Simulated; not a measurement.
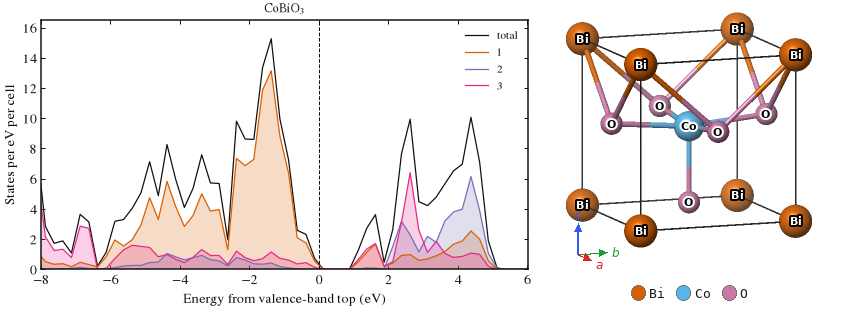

Density of states, beside the structure. Energies are counted from the top of the valence band. The partial curves are projected on Löwdin-orthogonalised atomic shells.

Structure: CoBiO3, space group P4mm, 10 atoms in the cell, a structure borrowed from another compound; a = 5.64 Å, b = 3.95 Å, c = 5.64 Å, α = 90.00°, β = 91.13°, γ = 90.00°.

Level of theory: DFT with r2SCAN, PAW plane waves, Ueff = 5.52 eV on Co d, spin-polarised, 3×5×3 k mesh, 500 eV cutoff.

Question: Assign each number in the legend. The candidates: Bi 6p, Co 3d, O 2p.

Answer: 1 is O 2p; 2 is Bi 6p; 3 is Co 3d.

Question: Metal or insulator, going by the density of states?

Answer: There is a gap; over the k points computed it is 1.02 eV.

Gaps of Fe, Co and Ni magnets come out somewhat low on these PAW datasets. This magnetic state lies 34 meV an atom above the lowest one found. The structure was built from a prototype or by substitution, so it need not be a known phase. The cell is at −9 GPa in this functional. Spin-orbit coupling is left out, which matters for Bi.

Timing: the run behind this (10 atoms in its input) needed 88 s on 2 threads (processor not recorded). The program was a development build.
